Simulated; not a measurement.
# 8 H2O + 1 HF in a periodic box: molecular dynamics

Aim: see how the packed molecules move, order and perhaps react. The start is relaxed first. Runs: 300 steps of 0.5 fs under a Langevin thermostat at 250 K; 400 steps of 0.5 fs under a Nosé-Hoover thermostat at 250 K. The molecules were packed at random to 0.995 g/cm³.

Program: an electronic-structure code. Level of theory: DFT PBE, plane waves, PAW, scalar-relativistic, no spin polarisation. These are calculated values, not measurements.

## 1. The starting structure

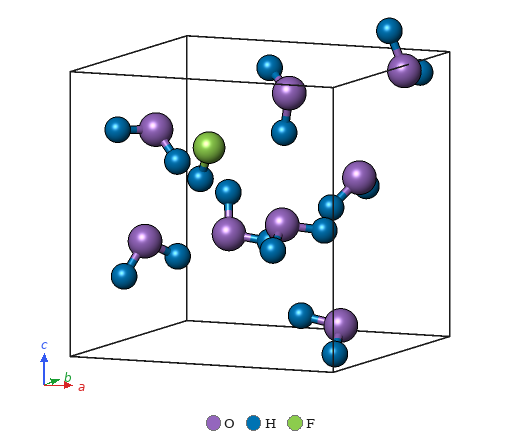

Start, viewed slightly off an axis; oxygen purple, hydrogen blue, fluorine green. Each atom of the cell is drawn once.

Structure file:

```xyz
26
Lattice="6.4951 0.0000 0.0000 0.0000 6.4951 0.0000 0.0000 0.0000 6.4951" Properties=species:S:1:pos:R:3 pbc="T T T"
O     1.2035    5.7086    2.0032
H     2.1505    5.8579    1.8653
H     1.0442    6.0303    2.9028
O     3.6946    3.0547    2.6854
H     4.5166    3.5464    2.5413
H     3.8345    2.2208    2.2131
O     1.4421    1.1001    4.9774
H     2.0964    0.8152    4.3225
H     0.8268    0.3542    5.0336
O     6.1583    4.3100    6.1757
H     5.8309    4.2102    7.0818
H     6.1219    5.2648    6.0173
O     4.1592    6.3095    3.3751
H     3.9366    7.1989    3.0626
H     3.7197    5.7221    2.7427
O     4.0109    5.6074    6.5818
H     4.2088    4.8303    6.0386
H     3.0619    5.5328    6.7606
O     4.1253    2.4772    5.7848
H     3.4295    2.9509    6.2639
H     3.9237    2.6449    4.8525
O     0.9060    1.6971    2.3280
H     0.6332    1.1454    1.5802
H     1.3877    2.4292    1.9156
F     1.7638    3.3298    4.3031
H     1.3925    3.6901    3.5257
```

## 2. Preparing the start

Contents of input.yaml:

```yaml
accuracy: low
crystal:
  lattice:
    - [6.495065, 0.0, 0.0]
    - [0.0, 6.495065, 0.0]
    - [0.0, 0.0, 6.495065]
  atoms:
    - { symbol: O, position: [0.1852911, 0.8789183, 0.3084227] }
    - { symbol: H, position: [0.3310945, 0.9018931, 0.28718] }
    - { symbol: H, position: [0.160771, 0.9284357, 0.4469309] }
    - { symbol: O, position: [0.5688334, 0.4703135, 0.4134492] }
    - { symbol: H, position: [0.6953853, 0.5460107, 0.3912614] }
    - { symbol: H, position: [0.5903745, 0.3419167, 0.3407306] }
    - { symbol: O, position: [0.222029, 0.1693707, 0.766335] }
    - { symbol: H, position: [0.3227656, 0.1255165, 0.665505] }
    - { symbol: H, position: [0.1272928, 0.0545321, 0.7749882] }
    - { symbol: O, position: [0.9481481, 0.6635743, 0.9508303] }
    - { symbol: H, position: [0.8977456, 0.6482106, 1.090334] }
    - { symbol: H, position: [0.9425498, 0.8105819, 0.9264344] }
    - { symbol: O, position: [0.640361, 0.9714335, 0.5196436] }
    - { symbol: H, position: [0.6060953, 1.1083578, 0.4715257] }
    - { symbol: H, position: [0.5726932, 0.8809942, 0.4222807] }
    - { symbol: O, position: [0.6175357, 0.8633322, 1.0133519] }
    - { symbol: H, position: [0.6480016, 0.743681, 0.9297268] }
    - { symbol: H, position: [0.4714268, 0.8518489, 1.0408844] }
    - { symbol: O, position: [0.6351435, 0.3813932, 0.8906515] }
    - { symbol: H, position: [0.5280097, 0.4543282, 0.9644118] }
    - { symbol: H, position: [0.6041099, 0.4072244, 0.7470987] }
    - { symbol: O, position: [0.1394842, 0.2612981, 0.3584318] }
    - { symbol: H, position: [0.0974853, 0.1763454, 0.2432933] }
    - { symbol: H, position: [0.2136529, 0.3740146, 0.2949359] }
    - { symbol: F, position: [0.271567, 0.5126678, 0.6625256] }
    - { symbol: H, position: [0.2143897, 0.568135, 0.5428252] }
basis:
  ecutwfc: 420.0
kpoints:
  mp_grid: { grid: [1, 1, 1] }
hamiltonian:
  xc: pbe
scf:
  occupations: { method: fermi_dirac, width: 0.02 }
  lower_state_search: "off"
relax:
  f_tol: 0.3
  max_steps: 15
  adjacent_minimum: "off"
output:
  write_density: true
  write_potential: true
  elf: true
  volumetric_format: npy
```

Command:

```
dft run input.yaml --threads 1 --pin off --max-ram 3072MiB --backend cpu --events-out ev --progress --plain --runs-dir out
```

What it wrote, shortened:

```text
Warning: RAYON_NUM_THREADS=1 ignored (pool sized by the plan → 1); use --threads N
[...]
Pseudopotentials: kind: paw
Pseudopotential: O, paw, valence charge 6, recommended cutoff 420 eV (normal), O.paw
Pseudopotential: H, paw, valence charge 1, recommended cutoff 420 eV (normal), H.paw
Pseudopotential: F, paw, valence charge 7, recommended cutoff 420 eV (normal), F.paw
Functional definition: PBE
[...]
Crystal: 26 atoms, lattice volume = 274.000 Å³
Basis set: ecut = 420 eV, 5377 PW (Γ), exchange–correlation on 90×90×90 points (8 copies of the dense FFT grid, shifted against one another)
Bands: 62, of which v1, the nominal top of the filled ones, is band 36 counted from 1 (35 counted from 0)
Symmetry: 1 space group operations
Space group: P1 (ITA 1), of the structure as read, at distance tolerance 6.5e-5 Å
k-points: 1
[...]
SCF iter   1: F=—  HF=-5616.958295 eV  |F-HF|=—  |Δ(HF+E_count)|=         —  Δρ=4.84e-3  dr2=6.64e-2  ethr=1.77e-3  ⟨swp⟩=6.0  Hψ=291  notcnv=0  defer=6
[...]
relax step   1: F+E_penalty+E_count = -5616.92674419 eV  Δ(F+E_penalty+E_count) = +0.000e0 eV  max|allowed force component| = 1.246e0 eV/Å  Δτ_max = 0.0000 Å  (6 SCF iters, dr2 threshold 1.00e-4 eV, accepted)
[...]
relax step   7: F+E_penalty+E_count = -5620.33963473 eV  Δ(F+E_penalty+E_count) = -4.956e-1 eV  max|allowed force component| = 2.179e0 eV/Å  Δτ_max = 0.1934 Å  (7 SCF iters, dr2 threshold 1.00e-4 eV, accepted)
[...]
relax step   8: F+E_penalty+E_count = -5620.69632942 eV  Δ(F+E_penalty+E_count) = -3.567e-1 eV  max|allowed force component| = 1.444e0 eV/Å  Δτ_max = 0.2000 Å  (7 SCF iters, dr2 threshold 1.00e-4 eV, accepted)
```

## 3. The output, continued: start relaxed

Output, continued:

```text
preconditioner: auto → Resta (q_TF=auto, 2.184 Å⁻¹)  ε∞=2.2  [insulator: Δε(μ)=4.333 eV  Ē_g=17.720 eV  σ=0.020 eV  W_gap=1.00  n_scr=56 (ndim 8)  ℏωp=19.0 eV  f_vac=0.271  D(μ)=0.00/eV (n_scr^D=0)  ε∞_Penn≈2.2]
relax step   9: F+E_penalty+E_count = -5620.95146024 eV  Δ(F+E_penalty+E_count) = -2.551e-1 eV  max|allowed force component| = 9.585e-1 eV/Å  Δτ_max = 0.1944 Å  (6 SCF iters, dr2 threshold 1.00e-4 eV, accepted)
preconditioner: auto → Resta (q_TF=auto, 2.184 Å⁻¹)  ε∞=2.1  [insulator: Δε(μ)=4.386 eV  Ē_g=17.770 eV  σ=0.020 eV  W_gap=1.00  n_scr=56 (ndim 8)  ℏωp=19.0 eV  f_vac=0.278  D(μ)=0.00/eV (n_scr^D=0)  ε∞_Penn≈2.1]
relax step  10: F+E_penalty+E_count = -5621.13116418 eV  Δ(F+E_penalty+E_count) = -1.797e-1 eV  max|allowed force component| = 8.114e-1 eV/Å  Δτ_max = 0.1974 Å  (6 SCF iters, dr2 threshold 1.00e-4 eV, accepted)
preconditioner: auto → Resta (q_TF=auto, 2.184 Å⁻¹)  ε∞=2.1  [insulator: Δε(μ)=4.520 eV  Ē_g=17.811 eV  σ=0.020 eV  W_gap=1.00  n_scr=56 (ndim 8)  ℏωp=19.0 eV  f_vac=0.284  D(μ)=0.00/eV (n_scr^D=0)  ε∞_Penn≈2.1]
relax step  11: F+E_penalty+E_count = -5621.26225388 eV  Δ(F+E_penalty+E_count) = -1.311e-1 eV  max|allowed force component| = 6.488e-1 eV/Å  Δτ_max = 0.2000 Å  (6 SCF iters, dr2 threshold 1.00e-4 eV, accepted)
preconditioner: auto → Resta (q_TF=auto, 2.184 Å⁻¹)  ε∞=2.1  [insulator: Δε(μ)=4.713 eV  Ē_g=17.872 eV  σ=0.020 eV  W_gap=1.00  n_scr=56 (ndim 8)  ℏωp=19.0 eV  f_vac=0.293  D(μ)=0.00/eV (n_scr^D=0)  ε∞_Penn≈2.1]
relax step  12: F+E_penalty+E_count = -5621.40846544 eV  Δ(F+E_penalty+E_count) = -1.462e-1 eV  max|allowed force component| = 5.413e-1 eV/Å  Δτ_max = 0.1946 Å  (6 SCF iters, dr2 threshold 1.00e-4 eV, accepted)
preconditioner: auto → Resta (q_TF=auto, 2.184 Å⁻¹)  ε∞=2.1  [insulator: Δε(μ)=4.841 eV  Ē_g=17.942 eV  σ=0.020 eV  W_gap=1.00  n_scr=56 (ndim 8)  ℏωp=19.0 eV  f_vac=0.306  D(μ)=0.00/eV (n_scr^D=0)  ε∞_Penn≈2.1]
relax step  13: F+E_penalty+E_count = -5621.51721396 eV  Δ(F+E_penalty+E_count) = -1.087e-1 eV  max|allowed force component| = 4.828e-1 eV/Å  Δτ_max = 0.2000 Å  (6 SCF iters, dr2 threshold 1.00e-4 eV, accepted)
preconditioner: auto → Resta (q_TF=auto, 2.184 Å⁻¹)  ε∞=2.1  [insulator: Δε(μ)=4.913 eV  Ē_g=17.999 eV  σ=0.020 eV  W_gap=1.00  n_scr=56 (ndim 8)  ℏωp=19.0 eV  f_vac=0.314  D(μ)=0.00/eV (n_scr^D=0)  ε∞_Penn≈2.1]
relax step  14: F+E_penalty+E_count = -5621.61026137 eV  Δ(F+E_penalty+E_count) = -9.305e-2 eV  max|allowed force component| = 3.963e-1 eV/Å  Δτ_max = 0.1920 Å  (5 SCF iters, dr2 threshold 1.00e-4 eV, accepted)
preconditioner: auto → Resta (q_TF=auto, 2.184 Å⁻¹)  ε∞=2.1  [insulator: Δε(μ)=4.969 eV  Ē_g=18.053 eV  σ=0.020 eV  W_gap=1.00  n_scr=56 (ndim 8)  ℏωp=19.0 eV  f_vac=0.323  D(μ)=0.00/eV (n_scr^D=0)  ε∞_Penn≈2.1]
relax step  15: F+E_penalty+E_count = -5621.70013620 eV  Δ(F+E_penalty+E_count) = -8.987e-2 eV  max|allowed force component| = 2.106e-1 eV/Å  Δτ_max = 0.1975 Å  (8 SCF iters, accepted)
NSCF: frozen V_eff on 1 k-points
the band table was solved once a step of the walk had ended and its energy, with any forces and stress, was formed, with the checks that follow a solve (391 applications of the Hamiltonian). They found nothing against the state; the energy, forces and stress were not computed again (output.eigenvalues in the input reference)
WARN: The input density's exchange-correlation potential varies sharply where the density is thin. Do not read a vacuum level from v_tot or v_xc, or from such a field of the output density. On a cell that repeats whose density bears no net charge and no dipole along the vacuum's axis use v_es (v_loc + v_h of the components); under efield.dipole_correction with no amplitude use v_es + v_field, which holds any external_charges[].barrier, or the levels of the report's work_function block, which leave it out; under a non-zero efield.amplitude the vacuum is tilted and has no level; on a cell that repeats and bears such a dipole with no correction it is tilted too, and efield.dipole_correction with no amplitude gives each side of its ramp a level where efield: is served; in a cell that repeats whose density bears a net charge (total_charge, or a fill off its count) it is curved and has none; of a slab under crystal.periodic whose density bears no net charge use v_es, which has a level on each side, short of where the two are joined; of another it falls or rises all the way out and has none; of a slab beside external_charges read slab_vacuum_level instead, which it has where they leave it neutral. The grid or the basis barely resolves most such structure, and the values can differ between equally converged runs; as a rule a tighter scf.convergence.dr2_threshold does not remove it. Where the density itself ripples (under the LDA too) a higher basis.ecutwfc lessens it. The files hold the spikes' plane waves up to the density's cutoff. Files: v_tot and the like, and their columns of v_z.tsv (output.write_potential); v_xc and the like, and their columns of v_comp_z.tsv (output.write_potential_components); where files of the output density stand in their place, no point of their own thin density is over the threshold below, and this is of outcome.potential() and, of a run that writes arrays (npy), the arrays of these names. Measured: with its Gaussian average of σ = 0.25 Å subtracted twice, the exchange-correlation potential is over 0.1 eV at 891 of the grid points where the equally averaged density (valence and model cores) is under 1e-3 e/Å³, and 1.90 eV at the most among them, at an averaged density of 6.1e-4 e/Å³. See output.write_potential in the manual, Limitations
Free energy (F): -5621.700136 eV
Harris-Foulkes:  -5621.700136 eV  (|F-HF|=3.80e-8)
Internal energy: -5621.700136 eV  (E = F + TS)
E sigma→0 (E₀):  -5621.700136 eV
Fermi energy:    -0.567994 eV
--- Per-component energies (eV) ---
  E_band       = -725.627612
  E_kinetic    = 1841.390319
  E_local      = -6277.590045  (includes V_loc(G=0)·N_el)
  E_nonlocal   = 487.689174
  E_hartree    = 2317.513456
  E_xc         = -815.741235
  E_vxc        = -1042.964170  (∫ρ·V_xc dr)
  E_paw        = -1479.509497  (= ΣΔE_a)
  E_vpaw       = -369.190303  (= ΣTr[D̂ρ^β])
  E_aug_tail   = 0.002415  (compensation charges beyond the density's cutoff)
  E_ewald      = -1695.454723
  E_smearing   = -0.000000  (= −TS)
  E_closure    = 0.000000  (closes the sum)
  Σ components = -5621.700136   (vs F -5621.700136, Δ=0.00e0)
[...]
--- Forces (eV/Å), atoms counted from 1 ---
  atom   1  O      0.01174882    -0.08023386     0.13881677
  atom   2  H      0.01367547     0.00589617     0.00724463
  atom   3  H      0.03274506     0.00267970    -0.00396766
  atom   4  O     -0.13384036    -0.01450196     0.05618684
  atom   5  H      0.02591245    -0.01120788    -0.12277041
  atom   6  H      0.03563172     0.02907064     0.03991507
  atom   7  O     -0.03674452    -0.04146770    -0.00669019
  atom   8  H     -0.06264385    -0.06068519     0.04425305
  atom   9  H      0.17952110     0.08912977     0.01651067
  atom  10  O      0.18377694    -0.06122435     0.16576014
  atom  11  H     -0.12524653     0.03321395     0.01404339
  atom  12  H     -0.06936865    -0.03573478    -0.06031205
  atom  13  O      0.03472570     0.06070010    -0.01644385
  atom  14  H     -0.01326936    -0.05352572    -0.00196972
  atom  15  H      0.00315902     0.03948001     0.02235392
  atom  16  O      0.07386203    -0.01896180    -0.02780965
  atom  17  H     -0.05286708     0.04787937     0.00475684
  atom  18  H      0.00953025    -0.00112071    -0.01782074
  atom  19  O      0.12293083     0.04842485    -0.20134041
  atom  20  H     -0.00207833    -0.02270117     0.05092935
  atom  21  H     -0.18509398    -0.01238989     0.12095174
  atom  22  O      0.03971332    -0.05661032    -0.02241337
  atom  23  H     -0.00201800     0.00985631    -0.01507425
  atom  24  H     -0.01358860    -0.06197841    -0.02768363
  atom  25  F     -0.03383053     0.16026363    -0.21061361
  atom  26  H     -0.03637149     0.00573857     0.05315184
  max |Σ_I F_I| component: 3.53e-5 eV/Å
--- Band table (eV) ---
  k-point 0: bands = ["-25.1453", "-22.1081", "-21.5983", "-21.4194", "-21.3167", "-21.1803", "-21.0115", "-20.8909", "-20.6362", "-9.8435", "-9.7276", "-9.3430", "-9.2894", "-9.1335", "-8.9536", "-8.9272", "-8.7352", "-8.5762", "-6.7699", "-6.5576", "-6.4820", "-6.0753", "-5.6215", "-5.4521", "-5.2887", "-5.1859", "-4.9762", "-4.5229", "-4.2140", "-3.8568", "-3.7088", "-3.5068", "-3.3194", "-3.2257", "-3.1725", "-3.0416", "1.9056", "4.9590", "5.3310", "5.6355", "5.9205", "6.0768", "6.3283", "6.9656", "7.6070", "7.6910", "7.9069", "8.0835", "8.2071", "8.3602", "8.4574", "8.7436", "9.0258", "9.2814", "9.4184", "9.6763", "9.8183", "10.0608", "10.3177", "10.4194", "10.5600", "10.6143"]
--- Relaxed structure (15 steps of the walk, 15 accepted, 0 SCFs on fresh bases) ---
  F+E_penalty+E_count = -5621.70013620 eV   max|allowed force component| = 2.106e-1 eV/Å
  atoms:
    - { symbol: O, position: [0.19772944049747052, 0.821251648181244, 0.3359152349824193] }
    - { symbol: H, position: [0.3382906302267831, 0.8213462149767761, 0.2674046627958166] }
    - { symbol: H, position: [0.1544519074570805, 0.9665830054677046, 0.3339942012075188] }
    - { symbol: O, position: [0.5896182513384854, 0.44310380588537385, 0.32879971755661835] }
    - { symbol: H, position: [0.7225473320989559, 0.5128279927728284, 0.3255993228714539] }
    - { symbol: H, position: [0.5573488222745063, 0.43146804431632113, 0.1805542537320595] }
    - { symbol: O, position: [0.2925957935950696, 0.018129255324573264, 0.8500066298277498] }
    - { symbol: H, position: [0.38275423561932675, 0.05852368813307682, 0.7306814497789353] }
    - { symbol: H, position: [0.21597073598314737, -0.10399551463022745, 0.8056927625949103] }
    - { symbol: O, position: [0.9093707212748818, 0.6241618573750273, 1.0914724950861128] }
    - { symbol: H, position: [0.9732940748549508, 0.4863763340123914, 1.0890453651597995] }
    - { symbol: H, position: [1.012752184412291, 0.7059681627785288, 1.1676047574314632] }
    - { symbol: O, position: [0.562208672246033, 1.0940707193475168, 0.5463222030218767] }
    - { symbol: H, position: [0.5763135000101479, 1.2286269625226518, 0.47354350603452505] }
    - { symbol: H, position: [0.5783636084088036, 0.9963460529041509, 0.43297060439031426] }
    - { symbol: O, position: [0.549595362110115, 0.8776854885063918, 1.1486200810358251] }
    - { symbol: H, position: [0.6529938138242423, 0.7762860406995243, 1.1048985559363123] }
    - { symbol: H, position: [0.4813884161062806, 0.9323153276054811, 1.022721407381939] }
    - { symbol: O, position: [0.5020001457198108, 0.4235912547289698, 0.9114537238573992] }
    - { symbol: H, position: [0.4077863432626569, 0.4970349011620516, 0.8191941156922327] }
    - { symbol: H, position: [0.629618086088795, 0.41102067506064643, 0.8338453493868079] }
    - { symbol: O, position: [0.1265670018850454, 0.24115399588507178, 0.1765590811829534] }
    - { symbol: H, position: [0.18907691783687777, 0.18179765313600524, 0.05016033133585573] }
    - { symbol: H, position: [0.23814147568037378, 0.3164964063543303, 0.2423295128221874] }
    - { symbol: F, position: [0.20525270817154853, 0.6270102713301944, 0.6645849387075855] }
    - { symbol: H, position: [0.20620631901632122, 0.7051481561633962, 0.5300143361893289] }
```

Wall time 36 s (1 thread of Arm Neoverse V1, shared host); peak memory 0.35 GiB.

Step by step:

```csv
step,energy from step 1 (eV/cell),largest force component (eV/Å)
1,0.0000,1.2457
2,-0.8532,1.7527
3,-1.3436,2.7060
4,-1.9061,1.7232
5,-2.3978,1.4420
6,-2.9173,2.1457
7,-3.4129,2.1792
8,-3.7696,1.4444
9,-4.0247,0.9585
10,-4.2044,0.8114
11,-4.3355,0.6488
12,-4.4817,0.5413
13,-4.5905,0.4828
14,-4.6835,0.3963
15,-4.7734,0.2106
```

Step 1 is the start.

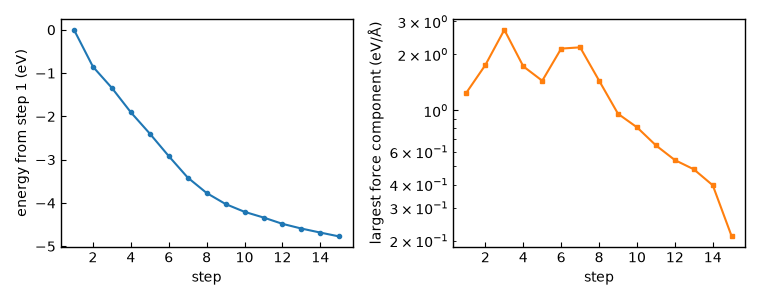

How energy and force went from step to step.

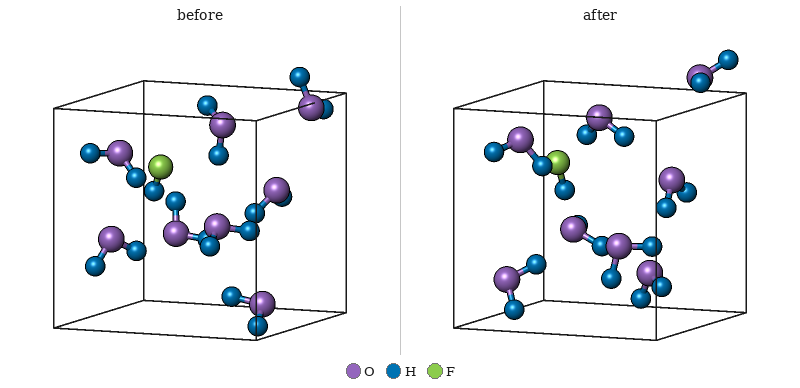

The structure before (left) and after (right), drawn at the same scale. Each atom of the cell is drawn once.

The atom that moved most is H12, by 1.77 Å.

## 4. Run 1

300 steps of 0.5 fs under a Langevin thermostat at 250 K, from the relaxed start.

Contents of input.yaml:

```yaml
accuracy: low
crystal:
  lattice:
    - [6.495065, 0.0, 0.0]
    - [0.0, 6.495065, 0.0]
    - [0.0, 0.0, 6.495065]
  atoms:
    - { symbol: O, position: [0.19772944, 0.82125165, 0.33591523] }
    - { symbol: H, position: [0.33829063, 0.82134621, 0.26740466] }
    - { symbol: H, position: [0.15445191, 0.96658301, 0.3339942] }
    - { symbol: O, position: [0.58961825, 0.44310381, 0.32879972] }
    - { symbol: H, position: [0.72254733, 0.51282799, 0.32559932] }
    - { symbol: H, position: [0.55734882, 0.43146804, 0.18055425] }
    - { symbol: O, position: [0.29259579, 0.01812926, 0.85000663] }
    - { symbol: H, position: [0.38275424, 0.05852369, 0.73068145] }
    - { symbol: H, position: [0.21597074, -0.10399551, 0.80569276] }
    - { symbol: O, position: [0.90937072, 0.62416186, 1.0914725] }
    - { symbol: H, position: [0.97329407, 0.48637633, 1.08904537] }
    - { symbol: H, position: [1.01275218, 0.70596816, 1.16760476] }
    - { symbol: O, position: [0.56220867, 1.09407072, 0.5463222] }
    - { symbol: H, position: [0.5763135, 1.22862696, 0.47354351] }
    - { symbol: H, position: [0.57836361, 0.99634605, 0.4329706] }
    - { symbol: O, position: [0.54959536, 0.87768549, 1.14862008] }
    - { symbol: H, position: [0.65299381, 0.77628604, 1.10489856] }
    - { symbol: H, position: [0.48138842, 0.93231533, 1.02272141] }
    - { symbol: O, position: [0.50200015, 0.42359125, 0.91145372] }
    - { symbol: H, position: [0.40778634, 0.4970349, 0.81919412] }
    - { symbol: H, position: [0.62961809, 0.41102068, 0.83384535] }
    - { symbol: O, position: [0.126567, 0.241154, 0.17655908] }
    - { symbol: H, position: [0.18907692, 0.18179765, 0.05016033] }
    - { symbol: H, position: [0.23814148, 0.31649641, 0.24232951] }
    - { symbol: F, position: [0.20525271, 0.62701027, 0.66458494] }
    - { symbol: H, position: [0.20620632, 0.70514816, 0.53001434] }
basis:
  ecutwfc: 420.0
kpoints:
  mp_grid: { grid: [1, 1, 1] }
hamiltonian:
  xc: pbe
scf:
  occupations: { method: fermi_dirac, width: 0.02 }
  lower_state_search: "off"
md:
  timestep: 0.5
  n_steps: 300
  ensemble: nvt_langevin
  temperature: 250.0
  initial_velocities: maxwell_boltzmann
  seed: 267446
  friction: 0.02
```

Command:

```
dft run input.yaml --threads 1 --pin off --max-ram 3072MiB --backend cpu --events-out ev --progress --plain --runs-dir out
```

What it wrote, shortened:

```text
Warning: md: disabling space-group detection — thermal motion breaks the input geometry's symmetry, so no spatial operation reduces the k-mesh or symmetrises the density; time reversal is kept, so that k and −k are solved as one point where they differ and the mesh holds both, and exact [...]
Warning: RAYON_NUM_THREADS=1 ignored (pool sized by the plan → 1); use --threads N
[...]
Pseudopotentials: kind: paw
Pseudopotential: O, paw, valence charge 6, recommended cutoff 420 eV (normal), O.paw
Pseudopotential: H, paw, valence charge 1, recommended cutoff 420 eV (normal), H.paw
[...]
md step     2: t =     1.00 fs  T =   229.5 K  F+E_penalty+E_count = -5621.62309152 eV  E_kin = 0.771332 eV  (7 SCF iters)
[...]
md step     4: t =     2.00 fs  T =   187.9 K  F+E_penalty+E_count = -5621.47054992 eV  E_kin = 0.631620 eV  (7 SCF iters)
[...]
md step     6: t =     3.00 fs  T =   178.9 K  F+E_penalty+E_count = -5621.43572346 eV  E_kin = 0.601301 eV  (5 SCF iters)
[...]
md step     8: t =     4.00 fs  T =   202.9 K  F+E_penalty+E_count = -5621.50792629 eV  E_kin = 0.681856 eV  (6 SCF iters)
md step     9: t =     4.50 fs  T =   208.9 K  F+E_penalty+E_count = -5621.52888349 eV  E_kin = 0.702204 eV  (5 SCF iters)
md step    10: t =     5.00 fs  T =   198.1 K  F+E_penalty+E_count = -5621.52373415 eV  E_kin = 0.665732 eV  (7 SCF iters)
```

## 5. More of the same log: dynamics from the start

Output, continued, shortened:

```text
md step    11: t =     5.50 fs  T =   196.2 K  F+E_penalty+E_count = -5621.49322523 eV  E_kin = 0.659426 eV  (6 SCF iters)
[...]
md step    28: t =    14.00 fs  T =   157.9 K  F+E_penalty+E_count = -5621.41337707 eV  E_kin = 0.530663 eV  (5 SCF iters)
[...]
md step    45: t =    22.50 fs  T =   157.6 K  F+E_penalty+E_count = -5621.28824050 eV  E_kin = 0.529614 eV  (6 SCF iters)
[...]
  atom   3  H      0.06319855    -1.50242906     0.12985262
  atom   4  O     -0.58978373    -0.12282520     0.11610618
  atom   5  H      0.38469192     0.12861005     0.02436262
  atom   6  H      0.14273993     0.26709294    -0.11000141
  atom   7  O     -0.21093135    -0.29896614     0.86439383
  atom   8  H     -0.20903249    -0.49519475    -0.25596692
[...]
--- MD trajectory: 300 steps, t = 0.0 → 150.0 fs ---
  final state: T = 219.8 K   F+E_penalty+E_count = -5621.18461259 eV   E_kin = 0.738693 eV
```

Wall time 7.4 min (1 thread of Arm Neoverse V1, shared host); peak memory 0.34 GiB.

(Part 1 of 3 ends here.)
